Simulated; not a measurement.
# Offsets and T(E) for GaN/AlN, part 2 of 5

Aim: the band alignment of GaN/AlN and what a thin layer of the second crystal passes. The lead is GaN zinc blende(001) and the layer set into it AlN zinc blende(001), on a common net of side 3.111 Å (-3.3 % and +0.0 % against typed lattice constants near PBE's). Layer spacings come from each crystal relaxed along the normal on that net, and the joins take bond lengths estimated from both crystals. The first steps treat the bulk crystals alone. PBEsol has lattice constants of its own, so the true strain differs. A measured valence offset exists (0.60 eV, GaN higher) and is compared at the end.

PBEsol DFT, plane waves, PAW files (the session's first sound run).

So far. Step 3 (The bulk crystal and its band edges, strain -0.0331 …): The searched edges give 1.75 eV, as on the mesh.

**4. Relaxing along the normal, strain -0.0001, crystal AlN zinc blende(001)**

System of this step: AlN. Symmetry: F-43m, No. 216, cubic system. Conventional cell: a = 4.400 Å, b = 4.400 Å, c = 4.400 Å, α = 90.00°, β = 90.00°, γ = 90.00°. Al has 4 N at 1.91 Å nearest. Nearest to N lie 4 Al at 1.91 Å. Farther neighbours and most contacts between anions are not listed.

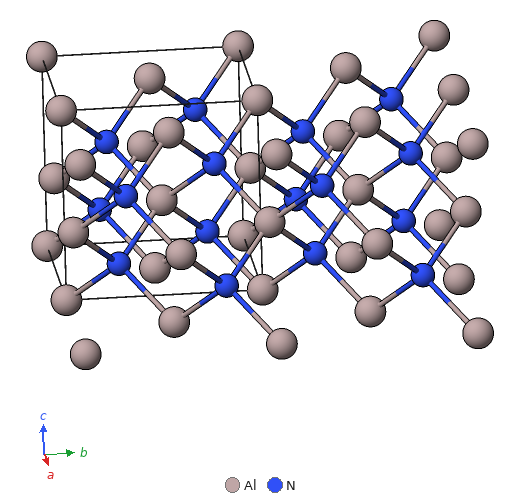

The cell of this step (aluminium light grey, nitrogen blue). Bonds to atoms that aren't drawn are left out. 2×2×1 conventional cells are drawn. Some periodic images of atoms are drawn too.

The crystal is held to the common net and relaxed along the normal.

input.yaml reads:

```yaml
crystal:
  lattice:
    - [3.111, 0.0, 0.0]
    - [0.0, 3.111, 0.0]
    - [0.0, 0.0, 4.4002671252]
  atoms:
    - { symbol: Al, position: [0.0, 0.0, 0.0] }
    - { symbol: "N", position: [0.5, 0.0, 0.25] }
    - { symbol: Al, position: [0.5, 0.5, 0.5] }
    - { symbol: "N", position: [0.0, 0.5, 0.75] }
kpoints:
  mp_grid: { grid: [8, 8, 6] }
scf:
  occupations: { method: fixed }
  max_iter: 120
hamiltonian:
  xc: pbesol
output: {}
relax:
  f_tol: 0.01
  max_steps: 40
  cell: { fix: [a, b, angles] }
```

Launch:

```sh
> dft run input.yaml --threads 8 --pin off --max-ram 16384MiB --backend cpu --events-out ev --progress --plain --runs-dir out
```

Numbers of over 12 decimals in the logs are rounded to 6 here.

Output:

```text
[...]
Crystal: 4 atoms, lattice volume = 42.587 Å³
Basis set: ecut = 420 eV, 855 PW (Γ), exchange–correlation on 48×48×60 points (8 copies of the dense FFT grid, shifted against one another)
Bands: 12, of which v1, the nominal top of the filled ones, is band 8 counted from 1 (7 counted from 0)
Symmetry: 16 space group operations
[...]
k-points: 60 of 384 (time reversal used)
[...]
SCF iter   1: F=—  HF=-1811.834272 eV  |F-HF|=—  |Δ(HF+E_count)|=         —  Δρ=9.89e-3  dr2=4.48e-2  ethr=1.77e-3  ⟨swp⟩=4.9  Hψ=3992  notcnv=0  defer=88
[...]
SCF iter   6: F=-1811.821474 eV  HF=-1811.821474 eV  |F-HF|=4.71e-11  |Δ(HF+E_count)|=   6.76e-9  Δρ=5.70e-7  dr2=4.13e-11  ethr=5.20e-11  ⟨swp⟩=1.6  Hψ=2159  notcnv=0
SCF 1 converged in 6 iterations: F = -1811.821474 eV  dr2 = 4.13e-11
[...]
relax step   1: F+E_penalty+E_count = -1811.82147398 eV  Δ(F+E_penalty+E_count) = +0.000e0 eV  max|allowed force component| = 2.121e-16 eV/Å  Δτ_max = 0.0000 Å  P = -2.946 GPa  Ω = 42.587 Å³  fix = [a, b, alpha, beta, gamma]  reactions: a -2.937, b -2.937 GPa  (6 SCF iters, dr2 threshold 1.00e-7 eV, accepted)
Crystal: 4 atoms, lattice volume = 42.344 Å³
Basis set: ecut = 420 eV, 847 PW (Γ), exchange–correlation on 48×48×60 points (8 copies of the dense FFT grid, shifted against one another)
[...]
SCF iter   4: F=-1811.825512 eV  HF=-1811.825512 eV  |F-HF|=2.32e-8  |Δ(HF+E_count)|=   1.42e-6  Δρ=1.77e-5  dr2=6.72e-8  ethr=2.50e-9  ⟨swp⟩=2.0  Hψ=2640  notcnv=0
SCF 2 converged in 4 iterations: F = -1811.825512 eV  dr2 = 6.72e-8
relax step   2: F+E_penalty+E_count = -1811.82551196 eV  Δ(F+E_penalty+E_count) = -4.038e-3 eV  max|allowed force component| = 1.154e-16 eV/Å  Δτ_max = 0.0000 Å  P = -1.826 GPa  Ω = 42.344 Å³  energy of the carried Pulay correction = +7.802e-4 eV  fix = [a, b, alpha, beta, gamma]  reactions: a -2.071, b -2.071 GPa  (4 SCF iters, dr2 threshold 4.00e-7 eV, accepted)
Crystal: 4 atoms, lattice volume = 42.145 Å³
Basis set: ecut = 420 eV, 823 PW (Γ), exchange–correlation on 48×48×60 points (8 copies of the dense FFT grid, shifted against one another)
[...]
SCF iter   4: F=-1811.826983 eV  HF=-1811.826983 eV  |F-HF|=1.82e-8  |Δ(HF+E_count)|=   8.55e-7  Δρ=1.55e-5  dr2=5.19e-8  ethr=2.50e-9  ⟨swp⟩=2.0  Hψ=2520  notcnv=0
SCF 3 converged in 4 iterations: F = -1811.826983 eV  dr2 = 5.19e-8
relax step   3: F+E_penalty+E_count = -1811.82698311 eV  Δ(F+E_penalty+E_count) = -1.471e-3 eV  max|allowed force component| = 7.199e-17 eV/Å  Δτ_max = 0.0000 Å  P = -0.890 GPa  Ω = 42.145 Å³  energy of the carried Pulay correction = +1.423e-3 eV  fix = [a, b, alpha, beta, gamma]  reactions: a -1.335, b -1.335 GPa  (4 SCF iters, dr2 threshold 4.00e-7 eV, accepted)
[...]
relax step   4: F+E_penalty+E_count = -1811.82575357 eV  Δ(F+E_penalty+E_count) = +1.230e-3 eV  max|allowed force component| = 8.327e-17 eV/Å  Δτ_max = 0.0000 Å  P = -0.943 GPa  Ω = 42.145 Å³  fix = [a, b, alpha, beta, gamma]  reactions: a -1.370, b -1.370 GPa  stress off target by 8.98e-2 GPa on what of the cell is left free  SCF on the basis re-selected at this cell (its energy is not comparable with the rows above)  (5 SCF iters)
[...]
relax step   5: F+E_penalty+E_count = -1811.82580063 eV  Δ(F+E_penalty+E_count) = -4.706e-5 eV  max|allowed force component| = 1.787e-16 eV/Å  Δτ_max = 0.0000 Å  P = -0.880 GPa  Ω = 42.132 Å³  energy of the carried Pulay correction = +4.330e-5 eV  fix = [a, b, alpha, beta, gamma]  reactions: a -1.320, b -1.320 GPa  (4 SCF iters, dr2 threshold 2.02e-8 eV, accepted)
[...]
SCF iter   5: F=-1811.825761 eV  HF=-1811.825761 eV  |F-HF|=0.00e0  |Δ(HF+E_count)|=  1.32e-11  Δρ=2.18e-8  dr2=9.05e-14  ethr=1.00e-12  ⟨swp⟩=4.0  Hψ=2257  notcnv=0
SCF 6 converged in 5 iterations: F = -1811.825761 eV  dr2 = 9.05e-14
relax step   6: F+E_penalty+E_count = -1811.82576142 eV  Δ(F+E_penalty+E_count) = +3.921e-5 eV  max|allowed force component| = 1.743e-16 eV/Å  Δτ_max = 0.0000 Å  P = -0.881 GPa  Ω = 42.132 Å³  fix = [a, b, alpha, beta, gamma]  reactions: a -1.321, b -1.321 GPa  stress off target by 2.47e-3 GPa on what of the cell is left free  SCF on the basis re-selected at this cell (its energy is not comparable with the rows above)  (5 SCF iters)
[...]
SCF converged after 5 iterations
Free energy (F): -1811.825761 eV
[...]
Internal energy: -1811.825761 eV  (E = F + TS)
E sigma→0 (E₀):  -1811.825761 eV
Fermi energy:    6.786650 eV
[...]
--- Stress (GPa, compression-positive) ---
       -1.320640       0.000000       0.000000
        0.000000      -1.320640       0.000000
        0.000000       0.000000      -0.002468
  P = ⅓ Tr σ = -0.8812 GPa (-8.812 kbar)
--- Relaxed structure (4 steps of the walk, 4 accepted, 2 SCFs on fresh bases) ---
[...]
cell:  # Å, volume = 42.1321 Å³
    - [3.111, 0, 0]
    - [0, 3.111, 0]
    - [0, 0, 4.353240]
  atoms:
    - { symbol: Al, position: [0, 0, 0] }
    - { symbol: N, position: [0.5, 0, 0.25] }
    - { symbol: Al, position: [0.5, 0.5, 0.5] }
    - { symbol: N, position: [0, 0.5, 0.75] }
```

Run time: 4 s. Hardware: 8 threads of Arm Neoverse N1, shared host; peak memory 0.38 GiB.

Relaxation path:

| step | energy less that of the first step (eV) | largest force component (eV/Å) | pressure (GPa) | volume (Å³) |
| --- | --- | --- | --- | --- |
| 1 | 0.0000 | 0.0000 | -2.95 | 42.59 |
| 2 | -0.0040 | 0.0000 | -1.83 | 42.34 |
| 3 | -0.0055 | 0.0000 | -0.89 | 42.15 |
| 4* | -0.0043 | 0.0000 | -0.94 | 42.15 |
| 5 | -0.0043 | 0.0000 | -0.88 | 42.13 |
| 6* | -0.0043 | 0.0000 | -0.88 | 42.13 |

Relaxation steps marked * repeat the geometry before them on a plane-wave basis chosen anew for their cell, so energy and pressure can jump there.

Forces are held to the 16 operations that the run works with; a distortion that breaks them can't arise in this run.

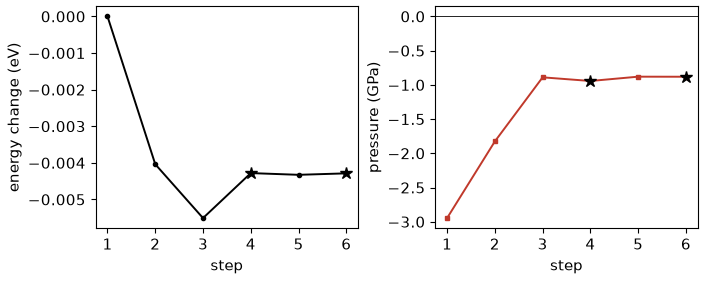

Energy and pressure along the relaxation. Stars mark steps on a basis chosen anew.

| cell as run | before | after | change |
| --- | --- | --- | --- |
| a (Å) | 3.111 | 3.111 | +0.0 % |
| b (Å) | 3.111 | 3.111 | +0.0 % |
| c (Å) | 4.400 | 4.353 | -1.1 % |
| volume (Å³/atom) | 10.65 | 10.53 | -1.1 % |

Final coordinates:

```xyz
4
Lattice="3.1110 0.0000 0.0000 0.0000 3.1110 0.0000 0.0000 0.0000 4.3532" Properties=species:S:1:pos:R:3 pbc="T T T"
Al    0.0000    0.0000    0.0000
N     1.5555    0.0000    1.0883
Al    1.5555    1.5555    2.1766
N     0.0000    1.5555    3.2649
```

This step gave:

```
free energy  : -1811.8258 eV
Fermi energy : 6.787 eV
pressure     : -0.8812 GPa
```

**5. The bulk crystal and its band edges, strain -0.0001, crystal AlN zinc blende(001)**

The band edges of the next crystal.

input.yaml, as its differences from that of step 4:

```diff
@@ -4,3 +4,3 @@
     - [0.0, 3.111, 0.0]
-    - [0.0, 0.0, 4.4002671252]
+    - [0.0, 0.0, 4.3532397849]
   atoms:
@@ -12,2 +12,3 @@
   mp_grid: { grid: [8, 8, 6] }
+  band_path: { path: [VBM, CBM], npoints: 24 }
 scf:
@@ -17,6 +18,7 @@
   xc: pbesol
-output: {}
-relax:
-  f_tol: 0.01
-  max_steps: 40
-  cell: { fix: [a, b, angles] }
+output:
+  eigenvalues: true
+checkpoint:
+  write: AlN.run
+  compress: false
+  write_wavefunctions: false
```

Output:

```text
[...]
Crystal: 4 atoms, lattice volume = 42.132 Å³
Basis set: ecut = 420 eV, 823 PW (Γ)
Bands: 12, of which v1, the nominal top of the filled ones, is band 8 counted from 1 (7 counted from 0)
Symmetry: 16 space group operations
[...]
k-points: 60 of 384 (time reversal used)
[...]
SCF iter   1: F=—  HF=-1811.838488 eV  |F-HF|=—  |Δ(HF+E_count)|=         —  Δρ=9.92e-3  dr2=4.45e-2  ethr=1.77e-3  ⟨swp⟩=4.9  Hψ=3992  notcnv=0  defer=88
[...]
SCF iter   6: F=-1811.825771 eV  HF=-1811.825771 eV  |F-HF|=4.09e-11  |Δ(HF+E_count)|=   6.10e-9  Δρ=5.43e-7  dr2=3.84e-11  ethr=4.36e-11  ⟨swp⟩=3.3  Hψ=3602  notcnv=0
SCF 1 converged in 6 iterations: F = -1811.825771 eV  dr2 = 3.84e-11
[...]
SCF converged after 6 iterations
Free energy (F): -1811.825771 eV
[...]
Internal energy: -1811.825771 eV  (E = F + TS)
E sigma→0 (E₀):  -1811.825771 eV
Fermi energy:    6.786655 eV
[...]
--- Band table (eV; the first three rows and the last of 60) ---
  k-point 0: bands = [... 4 lower, 4.9240, 6.7438, 6.7438, 6.7867, 9.9171, 10.7778, 15.0676, 19.1110]
  k-point 1: bands = [... 4 lower, 5.0245, 6.1865, 6.5942, 6.5942, 10.3371, 11.4324, 15.2636, 18.6552]
  k-point 2: bands = [... 4 lower, 5.3126, 5.3126, 6.2112, 6.2112, 11.4486, 12.5164, 15.8414, 17.6862]
  k-point 59: bands = [... 4 lower, 3.3046, 3.3046, 4.0446, 4.0446, 12.7488, 12.7488, 17.9766, 17.9766]
```

It took 2.7 s on 8 threads; peak memory 0.34 GiB.

This step gave:

```yaml
gap_on_the_k_mesh: 3.130 eV
gap_on_path: 3.130 eV, by band count; negative where bands overlap
```

Levels at VBM (eV): -4.87, -1.86, -1.86, -0.04, -0.04, 0.00, 3.13, 3.99.

The searched edges give 3.13 eV, as on the mesh.

**6. T(E) of the stack, stack GaN 16 / AlN 2, barrier thickness 2.22 Å**

This step: PBEsol DFT, plane waves, PAW files; ballistic transmission by layer matching, the first crystal as both leads.

System of this step: GaN (16) / AlN (2). The cell holds 18 atoms: 8 Ga, 9 N and 1 Al. Its edges and angles: a = 3.111 Å, b = 3.111 Å, c = 20.702 Å, α = 85.7°, β = 85.7°, γ = 90.0°. Regions: 0: GaN, 16 atoms (8 Ga and 8 N); 1: AlN, 2 atoms (1 Al and 1 N). The structure's axis is c.

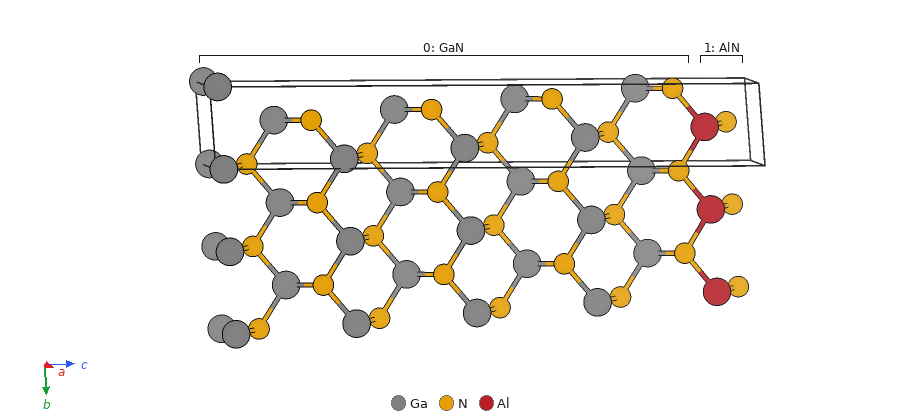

The cell of this step (gallium grey, nitrogen orange, aluminium red). Bonds to atoms that aren't drawn are left out. 1×3×1 cells are drawn. Some periodic images of atoms are drawn too.

The layer is set into the first crystal, whose middle serves as both leads. T(E) is solved over a window about the lead's gap, at the wavevectors (0, 0).

input.yaml reads:

```yaml
crystal:
  lattice:
    - [3.111, 0.0, 0.0]
    - [0.0, 3.111, 0.0]
    - [1.5555, 1.5555, 20.5852240938]
  atoms:
    - { symbol: Ga, position: [0.0, 0.0, 0.0] }
    - { symbol: "N", position: [0.4720550799, -0.0279449201, 0.0558898402] }
    - { symbol: Ga, position: [0.4441101598, 0.4441101598, 0.1117796805] }
    - { symbol: "N", position: [-0.0838347604, 0.4161652396, 0.1676695207] }
    - { symbol: Ga, position: [-0.1117796805, -0.1117796805, 0.2235593609] }
    - { symbol: "N", position: [0.3602753994, -0.1397246006, 0.2794492012] }
    - { symbol: Ga, position: [0.3323304793, 0.3323304793, 0.3353390414] }
    - { symbol: "N", position: [-0.1956144408, 0.3043855592, 0.3912288816] }
    - { symbol: Ga, position: [-0.2235593609, -0.2235593609, 0.4471187219] }
    - { symbol: "N", position: [0.2484957189, -0.2515042811, 0.5030085621] }
    - { symbol: Ga, position: [0.2205507988, 0.2205507988, 0.5588984023] }
    - { symbol: "N", position: [-0.3073941213, 0.1926058787, 0.6147882426] }
    - { symbol: Ga, position: [-0.3353390414, -0.3353390414, 0.6706780828] }
    - { symbol: "N", position: [0.1367160385, -0.3632839615, 0.726567923] }
    - { symbol: Ga, position: [0.1087711184, 0.1087711184, 0.7824577633] }
    - { symbol: "N", position: [-0.4191738018, 0.0808261982, 0.8383476035] }
    - { symbol: Al, position: [-0.4461618912, -0.4461618912, 0.8923237824] }
    - { symbol: "N", position: [0.0274038582, -0.4725961418, 0.9451922837] }
kpoints:
  mp_grid: { grid: [8, 8, 1] }
scf:
  occupations: { method: fixed }
  max_iter: 120
hamiltonian:
  xc: pbesol
output:
  eigenvalues: true
  transmission:
    leads: [[7, 9]]
    kpoints: [[0.0, 0.0]]
    e_range: [-1.5, 3.8]
    de: 0.07
  write_potential: true
  write_density: true
  volumetric_format: npy
```

Output:

```text
Warning: crystal.symmetry: narrowed to the stabiliser of the k-point mesh — unitary ops 4 → 1; excluded 3 operations that carry a point of the 8×8×1 mesh (shift [0, 0, 0]) off the mesh (the run samples exactly the mesh kpoints.mp_grid names, as under crystal.symmetry.detect: false, and its converged state has the mesh's symmetry, not the crystal's; ε∞, the Born charges and the force constants of a linear response (`dielectric:` by the response, `phonons.method: dfpt`) are averaged over those of the crystal's operations that the state keeps within a tolerance, where `mesh_tensors`, `unaveraged_element` or `gamma_mean_max_change_ev_ang2` stands beside them; [rest of the remark cut]
[...]
Crystal: 18 atoms, lattice volume = 199.230 Å³
Basis set: ecut = 420 eV, 3913 PW (Γ)
Bands: 94, of which v1, the nominal top of the filled ones, is band 76 counted from 1 (75 counted from 0)
Symmetry: 1 space group operations
k-points: 34 of 64 (time reversal used)
[...]
SCF iter   1: F=—  HF=-33888.511964 eV  |F-HF|=—  |Δ(HF+E_count)|=         —  Δρ=1.19e-2  dr2=2.80e-1  ethr=1.77e-3  ⟨swp⟩=4.9  Hψ=10046  notcnv=0  defer=522
[...]
SCF iter   8: F=-33888.430904 eV  HF=-33888.430904 eV  |F-HF|=4.26e-9  |Δ(HF+E_count)|=   4.84e-9  Δρ=1.85e-6  dr2=3.90e-9  ethr=6.58e-11  ⟨swp⟩=11.5  Hψ=11193  notcnv=0
SCF 1 converged in 8 iterations: F = -33888.430904 eV  dr2 = 3.90e-9
[...]
transmission: 3 of 27 steps passed
transmission: 16 of 27 steps passed
transmission: 27 of 27 steps passed
SCF converged after 8 iterations
Free energy (F): -33888.430904 eV
[...]
Internal energy: -33888.430904 eV  (E = F + TS)
E sigma→0 (E₀):  -33888.430904 eV
Fermi energy:    9.718064 eV
[...]
--- Band table (eV; the first three rows and the last of 34) ---
  k-point 0: bands = [... 72 lower, 9.4056, 9.4612, 9.7167, 9.7181, 11.6393, 12.7277, 12.9126, 13.0487, ... 14 higher]
  k-point 1: bands = [... 72 lower, 9.2881, 9.3525, 9.4062, 9.6829, 12.5190, 13.1144, 13.3356, 13.6217, ... 14 higher]
  k-point 2: bands = [... 72 lower, 8.9802, 9.1729, 9.3635, 9.5538, 13.7579, 13.8311, 14.0186, 14.6170, ... 14 higher]
  k-point 33: bands = [... 72 lower, 6.6961, 6.6969, 6.7872, 6.8033, 12.6909, 12.8820, 13.1044, 13.6355, ... 14 higher]
--- Transmission ---
  basis      : 89 plane waves across, 27 finite elements along
  points     : 1, as listed
  energies   : 76 from -1.500000 to 3.750000 eV about the Fermi level, 0.070000 eV apart; the leads are filled to 0.960598 eV, and channels, transmission and decay are at 0.950000 eV
  crystal 0  : Ga1N1, at the sites [7, 9], period 2.3010 Å, over 18.41 Å; its Hamiltonian steps by up to 1.3 meV
    offset         : up to 0.0000 Å between an atom of the period and one for which it stands
    channels       : 0.000000e0 a spin
    conductance    : none, the energies end too early or step too widely for 300 K: set another output.transmission.e_range or a lower de, or, where they end at an eighth of basis.ecutwfc, a higher one
    slowest decay  : 0.1482 /Å at (0.0000, 0.0000)
  junction   : crystal 0 to crystal 0, 9.14 to 27.42 Å
    transmission   : 0.000000e0 a spin
[...]
```

Run time: 20 s. Hardware: 8 threads; peak memory 1.3 GiB.

A gap read on the k-mesh alone can miss the band edges.

Numbers from this step:

* free energy: -33888.4309 eV
* Fermi energy: 9.718 eV
* gap on the k-mesh: 1.921 eV
* potential step in the lower lead: 1.3 meV
* slowest decay in the lead, at its filling level: 0.1482 Å⁻¹

One spin. Table of transmission, mean over the listed wavevectors by energy, zero at the highest filled level on the SCF mesh:

| energy (eV) | transmission, mean over the listed wavevectors |
| --- | --- |
| -1.5000 | 2.19 |
| -1.2200 | 2.10 |
| -1.0100 | 2.02 |
| -0.7300 | 1.88 |
| -0.5200 | 1.71 |
| -0.2400 | 1.18 |
| -0.0300 | 0.267 |
| 0.2500 | 0 |
| 0.5300 | 0 |
| 0.7400 | 0 |
| 1.0200 | 0 |
| 1.2300 | 0 |
| 1.5100 | 0 |
| 1.7200 | 0 |
| 2.0000 | 0.669 |
| 2.2800 | 0.813 |
| 2.4900 | 0.851 |
| 2.7700 | 0.874 |
| 2.9100 | 0.877 |
| 2.9800 | 0.875 |
| 3.2600 | 0.106 |
| 3.4700 | 1.18 |
| 3.7500 | 1.72 |

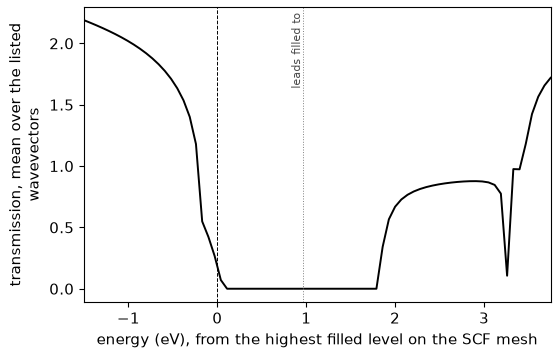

Transmission, mean over the listed wavevectors, plotted against energy.

Lower lead, k parallel (0, 0); values up to 1.5 1/Å, a degenerate pair printed once or twice; energies at which all values exceed this have no row. The Im kz of the slowest decaying states by energy, zero at the highest filled level on the SCF mesh:

| energy (eV) | decay 1 (Å⁻¹) | decay 2 (Å⁻¹) | decay 3 (Å⁻¹) | decay 4 (Å⁻¹) |
| --- | --- | --- | --- | --- |
| -1.500 | 1.05 | - | - | - |
| -1.010 | 0.979 | - | - | - |
| -0.520 | 0.913 | - | - | - |
| -0.030 | 0.0771 | 0.847 | - | - |
| 0.530 | 0.143 | 0.308 | 0.308 | 0.770 |
| 1.020 | 0.146 | 0.421 | 0.421 | 0.701 |
| 1.510 | 0.108 | 0.495 | 0.495 | 0.626 |
| 2.000 | 0.543 | 0.548 | 0.548 | 1.48 |
| 2.490 | 0.444 | 0.588 | 0.588 | 1.37 |
| 2.980 | 0.313 | 0.617 | 0.617 | 1.28 |
| 3.470 | 0.639 | 0.639 | 1.19 | - |

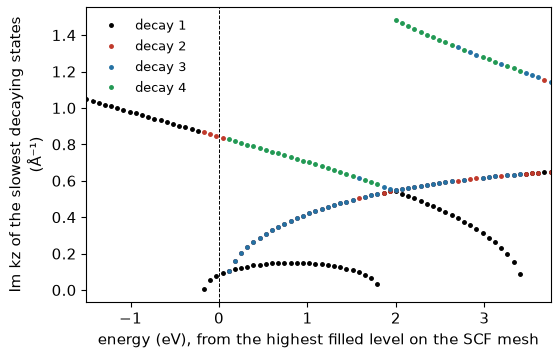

Im kz of the slowest decaying states, plotted against energy.

Lower lead, k parallel (0, 0). Table of Re kz of states that move upwards by energy, zero at the highest filled level on the SCF mesh:

| energy (eV) | channel 1 (Å⁻¹) | channel 2 (Å⁻¹) | channel 3 (Å⁻¹) |
| --- | --- | --- | --- |
| -1.5000 | -0.713 | -0.713 | -0.321 |
| -1.2200 | -0.620 | -0.620 | -0.272 |
| -1.0100 | -0.551 | -0.551 | -0.235 |
| -0.7300 | -0.458 | -0.458 | -0.181 |
| -0.5200 | -0.383 | -0.383 | -0.137 |
| -0.2400 | -0.267 | -0.267 | -0.0570 |
| -0.0300 | -0.144 | -0.144 | - |
| 0.2500 | - | - | - |
| 0.5300 | - | - | - |
| 0.7400 | - | - | - |
| 1.0200 | - | - | - |
| 1.2300 | - | - | - |
| 1.5100 | - | - | - |
| 1.7200 | - | - | - |
| 2.0000 | 0.0948 | - | - |
| 2.2800 | 0.161 | - | - |
| 2.4900 | 0.203 | - | - |
| 2.7700 | 0.255 | - | - |
| 2.9800 | 0.294 | - | - |
| 3.2600 | 0.345 | - | - |
| 3.4700 | -1.27 | 0.384 | - |
| 3.7500 | -1.09 | 0.440 | - |

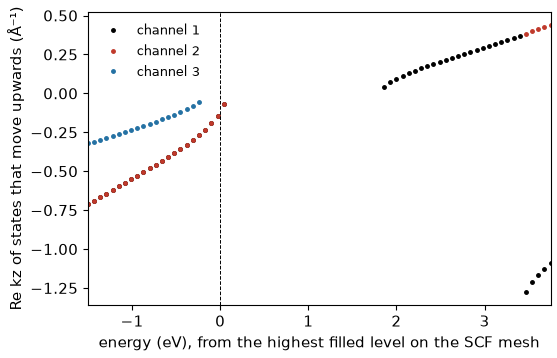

Re kz of states that move upwards against energy.

At the listed wavevectors the lead's channels close after +0.04 eV and open again at +1.86 eV (grid energies). At +2.06 eV, 0.2 eV over the upper of these grid energies, the mean transmission is 0.72, and at -0.16 eV it is 0.53. In the worse lead the potential repeats within 1.3 meV, which the program lets pass.

(Continued in part 3 of 5.)

[Logs are printed without paths, hosts, clocks, repeated set-up lines and the standing remarks that a program may print on its own settings, such as how far it seeks lower states.]

[Hosts, paths, dates, database ids (printed as entryN), source tags and the programs' standing remarks are cut or masked in the printed files.]
